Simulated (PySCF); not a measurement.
**SiH3Cl (SMILES [H][Si]([H])([H])Cl) at 3 levels**

We compute a comparison of 3 runs (UMP2/STO-3G, CISD/STO-3G, FCI/STO-3G) of SiH3Cl. 

Program for the calculation: PySCF 2.14.0.

2 further runs of the same task are left out: 2 set aside as unsound or not needed.

## (1) Starting point

SiH3Cl: 5 atoms, total charge 0, spin state singlet. As SMILES, `[H][Si]([H])([H])Cl`. The Si1–H4 distance was set to 2.187 Å, away from the relaxed value. At this shape a bond of the SMILES string is far longer than usual.

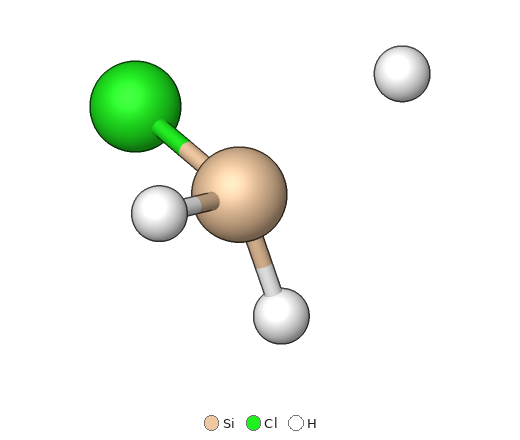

Viewed from a chosen angle; silicon light orange, chlorine green, hydrogen white.

## (2) A single-point energy at UMP2/STO-3G (run 1)

The input, input.py:

```python
from pyscf import gto, scf, mp

system = gto.M(
    atom=[
    ('Si', (0.350815, -0.598949, 0.089128)),
    ('Cl', (0.361215, -0.621729, 2.099168)),
    ('H', (1.732855, -0.589679, -0.376372)),
    ('H', (-0.700750, 1.203700, -0.566480)),
    ('H', (-0.342025, -1.796909, -0.371302)),
],
    basis='sto-3g',
    max_memory=1860,
    verbose=3,
    spin=0,
)

mf = scf.UHF(system)
mf.conv_tol = 1e-10
mf.kernel()
if not mf.converged:
    mf = mf.newton().run(mf.mo_coeff, mf.mo_occ)
for _ in range(3):
    mo, _, stable, _ = mf.stability(return_status=True)
    if stable:
        break
    mf.kernel(mf.make_rdm1(mo, mf.mo_occ))

pt = mp.MP2(mf, frozen=10).run()
e_final = pt.e_tot
print('E(%s) = %.9f' % ('MP2', e_final))
```

Launch:

```console
$ OMP_NUM_THREADS=1 python input.py
```

Log:

```text
converged SCF energy = -741.829056978199  <S^2> = 5.3645977e-13  2S+1 = 1
<class 'pyscf.scf.uhf.UHF'> wavefunction has an internal instability
converged SCF energy = -741.845851996323  <S^2> = 0.5210313  2S+1 = 1.7561678
<class 'pyscf.scf.uhf.UHF'> wavefunction is stable in the internal stability analysis
E(UMP2) = -741.885597161231  E_corr = -0.0397451649079925
E(SCS-UMP2) = -741.891718921292  E_corr = -0.0458669249690123
E(MP2) = -741.885597161
```

Wall time 1.1 s (1 thread of Intel Xeon Platinum 8259CL at 2.50GHz (Skylake/Cascade Lake), shared host); peak memory 0.12 GiB.

## (3) A single-point energy at CISD/STO-3G (run 2)

The input, mol.xyz:

```xyz
5

Si     0.350815    -0.598949     0.089128
Cl     0.361215    -0.621729     2.099168
H      1.732855    -0.589679    -0.376372
H     -0.700750     1.203700    -0.566480
H     -0.342025    -1.796909    -0.371302
```

The input, job.py:

```python
from pyscf import gto, scf, ci

mol = gto.M(
    atom='mol.xyz',
    charge=0,
    basis='sto-3g',
    max_memory=1860,
    verbose=4,
)

mf = scf.RHF(mol)
mf.conv_tol = 1e-10
mf.kernel()
if not mf.converged:
    mf = mf.newton().run(mf.mo_coeff, mf.mo_occ)

cisd = ci.CISD(mf, frozen=10)
cisd.kernel()
etot = cisd.e_tot
print(f'total energy: {etot:.8f} hartree')
```

Launch:

```console
$ OMP_NUM_THREADS=1 python job.py
```

Log:

```text
PySCF version 2.14.0

[... 55 lines left out ...]
converged SCF energy = -741.8290569782
[... 1 line left out ...]
******** <class 'pyscf.ci.cisd.RCISD'> ********
CISD nocc = 7, nmo = 11
frozen orbitals 10
max_cycle = 50
direct = 0
conv_tol = 1e-09
max_cycle = 50
max_space = 12
lindep = 0
nroots = 1
Init t2, MP2 energy = -0.0654243808733193
RCISD converged
E(RCISD) = -741.9271057981923  E_corr = -0.09804881999234269
total energy: -741.92710580 hartree
```

It took 0.82 s on 1 thread of Intel Xeon Platinum 8259CL at 2.50GHz (Skylake/Cascade Lake), shared host; peak memory 0.1 GiB.

## (4) A single-point energy at FCI/STO-3G (run 3)

The input, input.py:

```python
from pyscf import gto, mcscf
from pyscf import fci

system = gto.M(
    atom=[
    ('Si', (0.350815, -0.598949, 0.089128)),
    ('Cl', (0.361215, -0.621729, 2.099168)),
    ('H', (1.732855, -0.589679, -0.376372)),
    ('H', (-0.700750, 1.203700, -0.566480)),
    ('H', (-0.342025, -1.796909, -0.371302)),
],
    verbose=4,
    max_memory=1860,
    charge=0,
    basis='sto-3g',
)

mf = system.RHF()
mf.conv_tol = 1e-10
mf.kernel()
if not mf.converged:
    mf = mf.newton().run(mf.mo_coeff, mf.mo_occ)

cas = mcscf.CASCI(mf, mf.mo_coeff.shape[-1] - 10, (system.nelec[0] - 10, system.nelec[1] - 10))  # full CI above the frozen core
cas.fcisolver = fci.direct_spin0.FCI(system)  # even spin states alone
cas.kernel()
print('<S^2> = %.4f' % cas.fcisolver.spin_square(cas.ci, cas.ncas, cas.nelecas)[0])
etot = cas.e_tot
print('Final energy', etot)
```

Launch:

```console
$ OMP_NUM_THREADS=1 python input.py
```

Log:

```text
PySCF version 2.14.0

[... 55 lines left out ...]
converged SCF energy = -741.8290569782
[... 1 line left out ...]
******** <class 'pyscf.mcscf.casci.CASCI'> ********
CAS (7e+7e, 11o), ncore = 10, nvir = 0
natorb = False
canonicalization = True
sorting_mo_energy = False
******** <class 'pyscf.fci.direct_spin0.FCISolver'> ********
max. cycles = 100
conv_tol = 1e-10
davidson only = False
linear dependence = 1e-14
level shift = 0.001
max iter space = 12
nroots = 1
pspace_size = 400
spin = None
Density matrix diagonal elements [1.99801444 1.9804718  1.97595573 1.98024608 1.98117046 1.99169155
 1.83741947 0.18379277 0.01971137 0.02765662 0.02386971]
CASCI converged
CASCI E = -741.934396894127  E(CI) = -35.3999105965156  S^2 = 0.0000000
<S^2> = 0.0000
Final energy -741.9343968941273
```

Run time: 1.6 s. Hardware: 1 thread of Intel Xeon Platinum 8259CL at 2.50GHz (Skylake/Cascade Lake), shared host; peak memory 0.14 GiB.

## (5) The series

```csv
run,level,follow instability,energy (Eh),dipole moment (D) of the reference,HOMO energy (eV),LUMO energy (eV),wall time
1,UMP2/STO-3G,yes,-741.885597,2.73,-7.88,5.77,1.1 s
2,CISD/STO-3G,–,-741.927106,2.57,-8.31,5.53,0.82 s
3,FCI/STO-3G,–,-741.934397,2.57,-8.31,5.53,1.6 s
```

## (6) What came out

| quantity | value |
| --- | --- |
| run 3: total energy | -741.93440 Eh |
| run 3: dipole moment (Hartree–Fock density) | 2.57 D |
| run 3: HOMO energy (Hartree–Fock orbitals) | -8.31 eV |
| run 3: LUMO energy (Hartree–Fock orbitals) | 5.53 eV |
| run 3: HOMO–LUMO gap (Hartree–Fock orbitals) | 13.84 eV |
| run 3: correlation energy (10 core orbitals frozen) | -105.3 mEh |

**Reading.** Against full CI in this basis: UMP2 +48.8 mEh; CISD +7.3 mEh. In runs 1, 2, 3 the basis is minimal, so the values are rough. Spin contamination of the reference: run 1 ⟨S²⟩ = 0.52. All runs together took 3.5 s, the longest 1.6 s.
